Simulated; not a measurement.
# Simulated STM of Mo(110)-(rectangular two-atom cell)-Sb, longbridge site, part 2 of 3

Aim: Tersoff-Hamann images and vacuum spectra of Mo(110)-(rectangular two-atom cell)-Sb, longbridge site.

Plane-wave DFT, PBE, built-in PAW (the session's first sound run).

So far, work function, upper face (eV): step 2 (relaxation) 4.70.

## Step 3: Band densities for the images

This step: plane-wave DFT, PBE, built-in PAW; Tersoff-Hamann images.

In the Tersoff-Hamann model the current follows the density of the states between the Fermi level and the bias, at the tip's place. That density is a faint tail, so the mesh is dense, empty bands are added and converged tightly, and narrow windows give the spectrum.

File input.yaml:

```yaml
crystal:
  lattice:
    - [4.4547727215, 0.0, 0.0]
    - [0.0, 3.15, 0.0]
    - [0.0, 0.0, 26.2213855392]
  atoms:
    - { symbol: Mo, position: [0.0, 0.0, 0.3241628856] }
    - { symbol: Mo, position: [0.5, 0.5, 0.3241628856] }
    - { symbol: Mo, position: [0.0, 0.5, 0.4091082962] }
    - { symbol: Mo, position: [0.5, 0.0, 0.4091082962] }
    - { symbol: Mo, position: [0.0, 0.0, 0.4936090602] }
    - { symbol: Mo, position: [0.5, 0.5, 0.4953563208] }
    - { symbol: Mo, position: [0.0, 0.5, 0.5767211046] }
    - { symbol: Mo, position: [0.5, 0.0, 0.5811731619] }
    - { symbol: Sb, position: [0.0, 0.0, 0.6640223354] }
kpoints:
  mp_grid: { grid: [14, 20, 1] }
hamiltonian:
  xc: pbe
scf:
  occupations: { method: fermi_dirac, width: 0.05 }
  convergence: { dr2_threshold: 1.0e-09 }
  n_extra_bands: 20
efield:
  axis: 3
  dipole_correction: true
  ramp_position: 0.97
  ramp_width: 0.06
output:
  band_densities:
    - { e_range: [-0.2, 0] }
    - { e_range: [-0.7, 0] }
    - { e_range: [-1.5, 0] }
    - { e_range: [0, 0.2] }
    - { e_range: [0, 0.7] }
    - { e_range: [0, 1.5] }
    - { e_range: [-2.0, -1.8] }
    - { e_range: [-1.8, -1.6] }
    - { e_range: [-1.6, -1.4] }
    - { e_range: [-1.4, -1.2] }
    - { e_range: [-1.2, -1.0] }
    - { e_range: [-1.0, -0.8] }
    - { e_range: [-0.8, -0.6] }
    - { e_range: [-0.6, -0.4] }
    - { e_range: [-0.4, -0.2] }
    - { e_range: [0.2, 0.4] }
    - { e_range: [0.4, 0.6] }
    - { e_range: [0.6, 0.8] }
    - { e_range: [0.8, 1.0] }
    - { e_range: [1.0, 1.2] }
    - { e_range: [1.2, 1.4] }
    - { e_range: [1.4, 1.6] }
    - { e_range: [1.6, 1.8] }
    - { e_range: [1.8, 2.0] }
  band_residual_tolerance: 0.0001
  dos: { projected: true, e_range: [-5, 4] }
  write_potential: true
  write_density: true
  volumetric_format: npy
```

The run is started by

```
> dft run input.yaml --threads 4 --pin off --max-ram 6144MiB --backend cpu --events-out ev --progress --plain --runs-dir out
```

Numbers of over 12 decimals in the logs are rounded to 6 here.

Log:

```text
[...]
Crystal: 9 atoms, lattice volume = 367.952 Å³
Basis set: ecut = 420 eV, 7203 PW (Γ)
Bands: 84, of which v1, the nominal top of the filled ones, is band 64 counted from 1 (63 counted from 0)
Symmetry: 4 space group operations
[...]
k-points: 88 of 280
[...]
SCF iter   1: F=—  HF=-46129.584621 eV  |F-HF|=—  |Δ(HF+E_count)|=         —  Δρ=6.83e-3  dr2=5.20e0  ethr=1.77e-3  p=0.093 e·Å  D=4.55e-2 V/Å  ΔV_dip=-1.19 eV  dr2_dipole=3.13e0  V_vac-E_F(+/−)=3.70/4.90 eV  ⟨swp⟩=8.4  Hψ=33677  notcnv=0  defer=125
[...]
SCF iter  12: F=-46129.426006 eV  HF=-46129.426006 eV  |F-HF|=1.31e-10  |Δ(HF+E_count)|=   1.74e-9  Δρ=3.26e-7  dr2=8.12e-10  ethr=1.00e-12  p=-0.005 e·Å  D=-2.49e-3 V/Å  ΔV_dip=0.07 eV  dr2_dipole=5.30e-13  V_vac-E_F(+/−)=4.70/4.63 eV  ⟨swp⟩=15.0  Hψ=33620  notcnv=0
SCF 1 converged in 12 iterations: F = -46129.426006 eV  dr2 = 8.12e-10
[...]
NSCF: frozen V_eff on 24 k-points
efield: sawtooth ramp at fractional position 0.9700 (kept from the solve that this one continues, or follows in the run), width 0.0600; the density the first Hamiltonian is built on has a dipole p = -0.005 e·Å; the dipole correction subtracts the counter field D = -2.49e-3 V/Å, which shifts the + side's vacuum level by +0.07 eV against the − side's; the planar-averaged density in the ramp window peaks in size at 1.4e-6 e/Å³
[...]
SCF converged after 12 iterations
Free energy (F): -46129.426006 eV
[...]
Internal energy: -46129.376137 eV  (E = F + TS)
E sigma→0 (E₀):  -46129.401072 eV
Entropy (-TS):   -0.049869 eV (-5.541 meV/atom)
Fermi energy:    5.284549 eV
Dipole field:    D = -0.002486 V/Å  (p = -0.005055 e·Å, saw-weighted, corrected)
Work function:   Φ+ = 4.6980 eV   Φ− = 4.6328 eV
[...]
--- Band table (eV; the first three rows and the last of 88) ---
  k-point 0: bands = [... 60 lower, 4.7322, 5.6190, 5.6278, 5.8835, 6.0192, 6.3335, 6.4621, 6.4860, ... 16 higher]
  k-point 1: bands = [... 60 lower, 4.6648, 5.3172, 5.7789, 5.8637, 6.1401, 6.3713, 6.4313, 6.4983, ... 16 higher]
  k-point 2: bands = [... 60 lower, 4.6151, 4.9251, 5.6773, 5.9474, 6.2396, 6.3475, 6.4671, 6.5235, ... 16 higher]
  k-point 87: bands = [... 60 lower, 5.3652, 6.0612, 6.4212, 6.6301, 6.7120, 6.7411, 6.7750, 6.8373, ... 16 higher]
--- Band densities, each state counted as filled ---
  window                                       electrons  max residual (eV)  cut levels
  e_range: [-0.2, 0]                            1.242857             4.4e-6           0
  e_range: [-0.7, 0]                            4.692857             4.4e-6           0
  e_range: [-1.5, 0]                           12.100000             4.4e-6           0
  e_range: [0, 0.2]                             1.507143             1.8e-5           0
  e_range: [0, 0.7]                             6.035714             4.4e-5           0
  e_range: [0, 1.5]                            14.828571             4.4e-5           0
  e_range: [-2, -1.8]                           1.985714             3.0e-6           0
  e_range: [-1.8, -1.6]                         2.571429             3.2e-6           0
  e_range: [-1.6, -1.4]                         2.600000             2.8e-6           0
  e_range: [-1.4, -1.2]                         2.421429             3.2e-6           0
  e_range: [-1.2, -1]                           1.628571             3.2e-6           0
  e_range: [-1, -0.8]                           1.742857             3.2e-6           0
  e_range: [-0.8, -0.6]                         1.564286             3.2e-6           0
  e_range: [-0.6, -0.4]                         1.350000             3.3e-6           0
  e_range: [-0.4, -0.2]                         1.142857             3.3e-6           0
  e_range: [0.2, 0.4]                           1.557143             2.6e-5           0
  e_range: [0.4, 0.6]                           1.771429             3.7e-5           0
  e_range: [0.6, 0.8]                           2.107143             4.4e-5           0
  e_range: [0.8, 1]                             2.100000             3.4e-5           0
  e_range: [1, 1.2]                             2.378571             3.4e-5           0
  e_range: [1.2, 1.4]                           2.228571             3.2e-5           0
  e_range: [1.4, 1.6]                           2.300000             3.6e-5           0
  e_range: [1.6, 1.8]                           3.228571             4.4e-5           0
  e_range: [1.8, 2]                             2.592857             4.1e-5           0
```

Run time: 1.9 min. Hardware: 4 threads of Intel Xeon Platinum 8375C at 2.90GHz (Ice Lake), shared host; peak memory 2.9 GiB; 7.5 min of CPU time.

The column dr2 measures how far the density is from self-consistency, as an energy; F and HF (Harris–Foulkes) agree once it is small.

This step gave:

```
energy at zero smearing        : -46129.4011 eV
work function, upper face      : 4.698 eV
work function, lower face      : 4.633 eV
dipole along the normal        : -0.005055 e·Å
decay constant at -0.2 V       : 1.281 Å⁻¹
decay constant at -0.7 V       : 1.269 Å⁻¹
decay constant at -1.5 V       : 1.289 Å⁻¹
decay constant at +0.2 V       : 1.199 Å⁻¹
decay constant at +0.7 V       : 1.153 Å⁻¹
decay constant at +1.5 V       : 1.098 Å⁻¹
step between the vacuum levels : 0.06519 eV
```

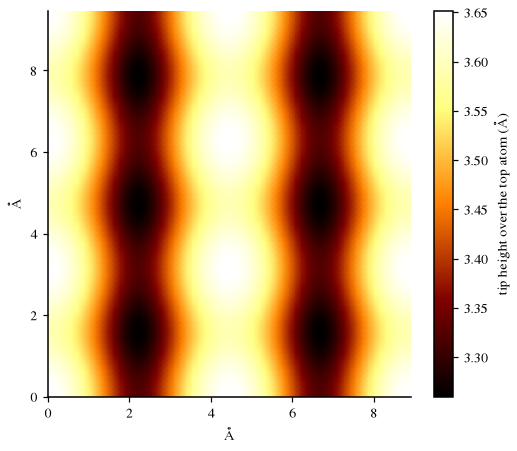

Tip height over the top atom over a1 and a2. Constant current at the density 5.945e-05 e/Å^3, sample bias +1.5 V. The cell is repeated, with its origin at the lower left corner.

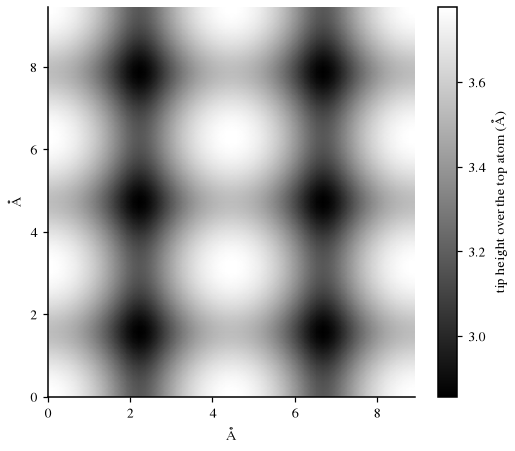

Tip height over the top atom over a1 and a2. Constant current at the density 4.083e-06 e/Å^3, sample bias -0.2 V. The cell is repeated, with its origin at the lower left corner.

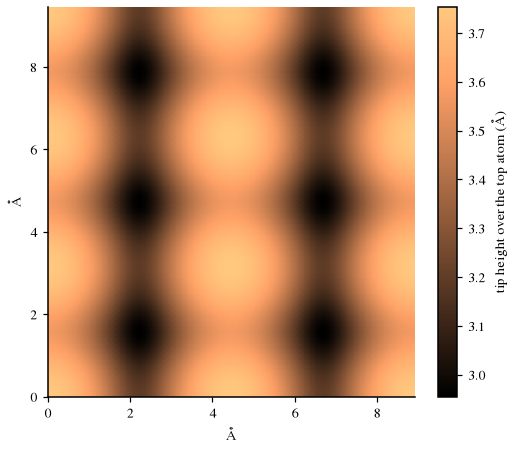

Tip height over the top atom over a1 and a2. Constant current at the density 3.024e-05 e/Å^3, sample bias -0.7 V. The cell is repeated, with its origin at the lower left corner.

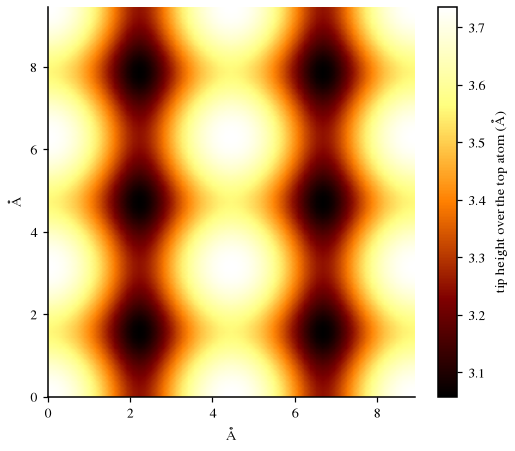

Tip height over the top atom over a1 and a2. Constant current at the density 7.135e-05 e/Å^3, sample bias -1.5 V. The cell is repeated, with its origin at the lower left corner.

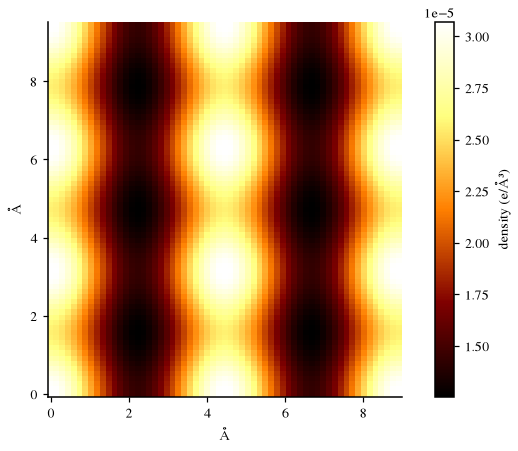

Density over a1 and a2. Constant height 3.5 Å over the top atom, sample bias +0.7 V. The cell is repeated, with its origin at the lower left corner.

Table of local density of states 4 A over the top atom by energy, zero at the Fermi level; values in e/(Å³ eV):

| energy (eV) | mean over the cell | over Sb (atom 9) |
| --- | --- | --- |
| -1.90 | 2.4e-5 | 3.7e-5 |
| -1.70 | 1.2e-5 | 1.9e-5 |
| -1.50 | 1.5e-5 | 2.5e-5 |
| -1.30 | 2.3e-5 | 3.6e-5 |
| -1.10 | 1.1e-5 | 1.8e-5 |
| -0.90 | 1.2e-5 | 2.1e-5 |
| -0.70 | 1.9e-5 | 3.3e-5 |
| -0.50 | 1.7e-5 | 3.1e-5 |
| -0.30 | 6.4e-6 | 1.1e-5 |
| -0.10 | 5.7e-6 | 1.1e-5 |
| 0.10 | 6.5e-6 | 9.4e-6 |
| 0.30 | 6.8e-6 | 9.0e-6 |
| 0.50 | 1.0e-5 | 1.4e-5 |
| 0.70 | 1.5e-5 | 2.1e-5 |
| 0.90 | 1.4e-5 | 1.8e-5 |
| 1.10 | 2.1e-5 | 2.8e-5 |
| 1.30 | 1.3e-5 | 1.9e-5 |
| 1.50 | 2.9e-5 | 2.9e-5 |
| 1.70 | 8.0e-5 | 4.9e-5 |
| 1.90 | 8.0e-5 | 8.3e-5 |

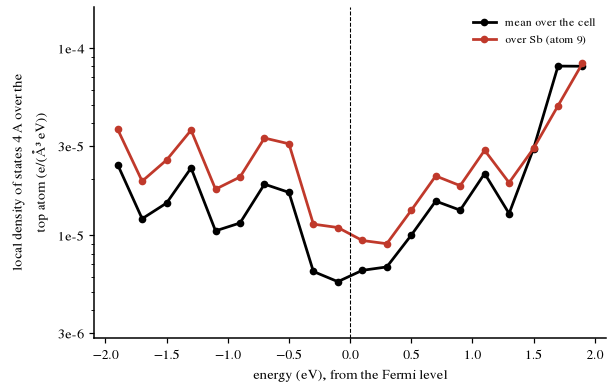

Local density of states 4 A over the top atom against energy.

States from -1.5 to 0 eV. The planar mean of the window's density by height over the top atom:

| height over the top atom (Å) | planar mean of the window's density (e/Å³) |
| --- | --- |
| 1.50 | 0.0102 |
| 1.75 | 0.00575 |
| 2.00 | 0.00315 |
| 2.25 | 0.00170 |
| 2.50 | 9.1e-4 |
| 2.75 | 4.8e-4 |
| 3.00 | 2.6e-4 |
| 3.25 | 1.4e-4 |
| 3.50 | 7.1e-5 |
| 3.75 | 3.8e-5 |
| 4.00 | 2.0e-5 |
| 4.25 | 1.0e-5 |
| 4.50 | 5.4e-6 |
| 4.75 | 2.8e-6 |
| 5.00 | 1.5e-6 |
| 5.25 | 7.8e-7 |
| 5.50 | 4.1e-7 |
| 5.75 | 2.1e-7 |
| 6.00 | 1.1e-7 |
| 6.25 | 5.9e-8 |
| 6.50 | 3.1e-8 |
| 6.75 | 1.7e-8 |
| 7.00 | 9.0e-9 |

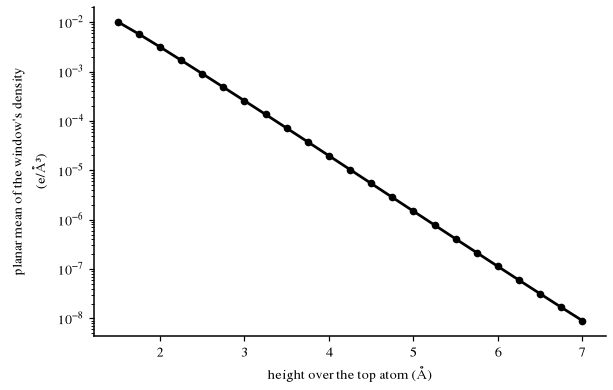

Planar mean of the window's density against height over the top atom.

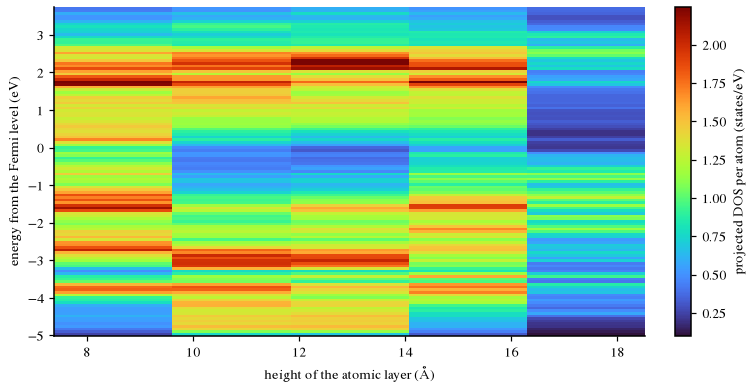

Projected DOS per atom over height of the atomic layer and energy from the Fermi level. Layers: Mo2 Mo2 Mo2 Mo2 Sb from below.

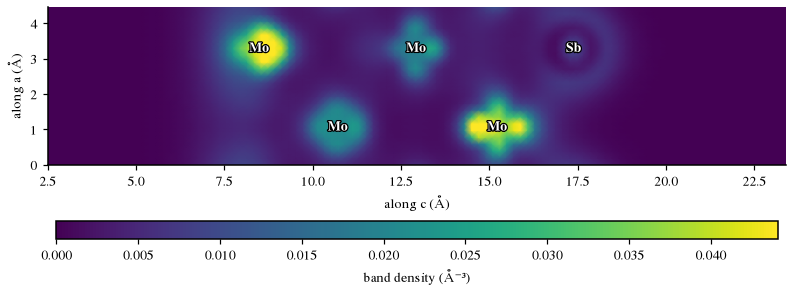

Band density in the ca plane at fractional y = 0.000, with atoms of Mo and Sb within 0.2 Å of it. The map starts off the cell's origin, so that atoms lie inside it. The far vacuum is left out of the map.

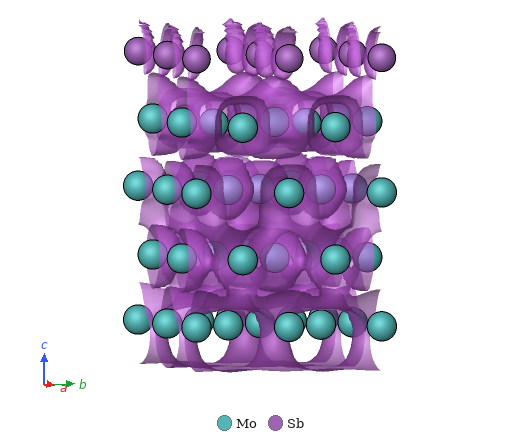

Surface of band density = 0.0059 Å⁻³, which holds about 70 % of the integral of its size. 2×2×1 cells are drawn.

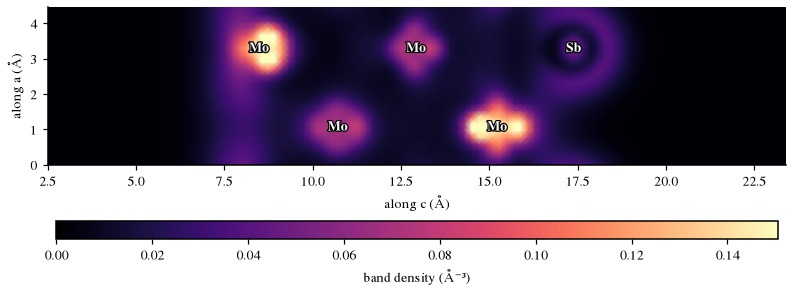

Band density in the ca plane at fractional y = 0.000, with atoms of Mo and Sb within 0.2 Å of it. The map starts off the cell's origin, so that atoms lie inside it. The far vacuum is left out of the map.

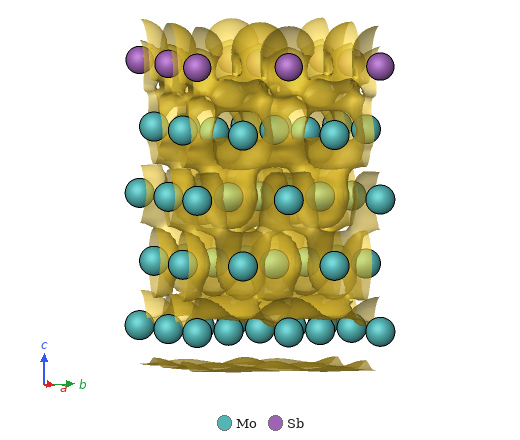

Surface of band density = 0.022 Å⁻³, which holds about 70 % of the integral of its size. 2×2×1 cells are drawn.

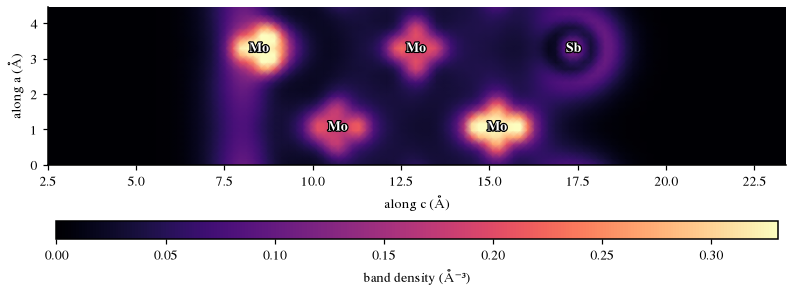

Band density in the ca plane at fractional y = 0.000, with atoms of Mo and Sb within 0.2 Å of it. The map starts off the cell's origin, so that atoms lie inside it. The far vacuum is left out of the map.

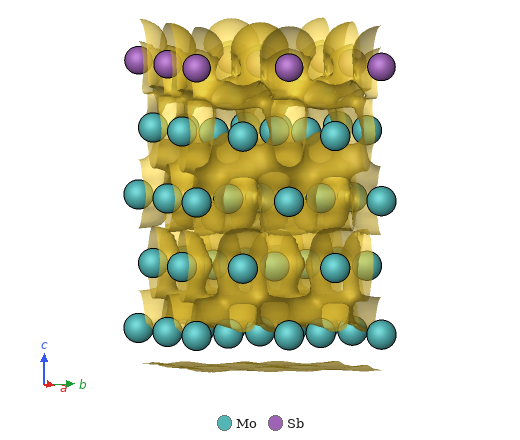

Surface of band density = 0.056 Å⁻³, which holds about 70 % of the integral of its size. 2×2×1 cells are drawn.

By hand: a state at energy E under a flat barrier decays with κ = 0.512 √(barrier in eV) Å⁻¹. For the window at +0.2 V the mean barrier is 4.70 − (+0.10) = 4.60 eV, so κ = 1.10 Å⁻¹ for states at the zone centre; the fit gives 1.20 Å⁻¹. It is larger, as for states with momentum along the surface, which decay faster.

Over the biases and setpoints the corrugation runs from 0.39 to 0.92 Å.

[end of part 2 of 3]

[Logs are printed without paths, hosts, clocks, repeated set-up lines and the standing remarks that a program may print on its own settings, such as how far it seeks lower states.]

[Hosts, paths, dates, database ids (printed as entryN), source tags and the programs' standing remarks are cut or masked in the printed files.]
